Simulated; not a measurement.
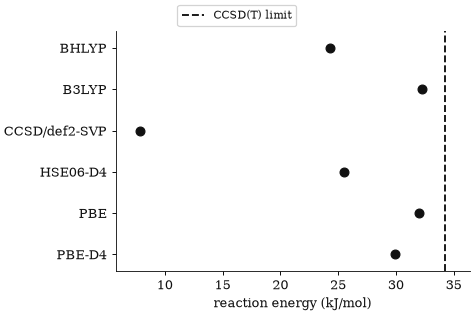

Electronic reaction energy of CH₃Cl₂In (Cl[CH](Cl)[InH2]) + CHF₃ (FC(F)F) → C₂HCl₂F₃ (FC(F)(F)C(Cl)Cl) + InH₃ ([InH3]) (SMILES in brackets) at several levels (functionals in def2-TZVPP unless a basis is named), isolated molecules at PBE0-D4 triple-zeta geometries, minima by their frequencies, no zero-point or thermal terms. The line is frozen-core CCSD(T) at the basis limit (MP2 extrapolated from triple and quadruple zeta, plus CCSD(T) less MP2 in a smaller set). No dispersion term is added to BHLYP, B3LYP and PBE. The distance of CCSD/def2-SVP to the limit includes basis error. Core potentials past Kr. The limit lies 7.3 kJ/mol from CCSD(T)/def2-TZVPP, so the line itself is uncertain by a part of that.

Which level comes closest to the line (CCSD(T) limit), and which misses most?

Closest B3LYP (32.3 kJ/mol), against 34.3 kJ/mol; farthest CCSD/def2-SVP (7.8 kJ/mol).

What range do the values span, the line included?

From 7.8 kJ/mol (CCSD/def2-SVP) to 34.3 kJ/mol (CCSD(T) limit).

Note: outer-core shells are correlated without core-valence functions, which makes the correlated values less sure; spin-orbit coupling is left out, and with In it can shift these values.
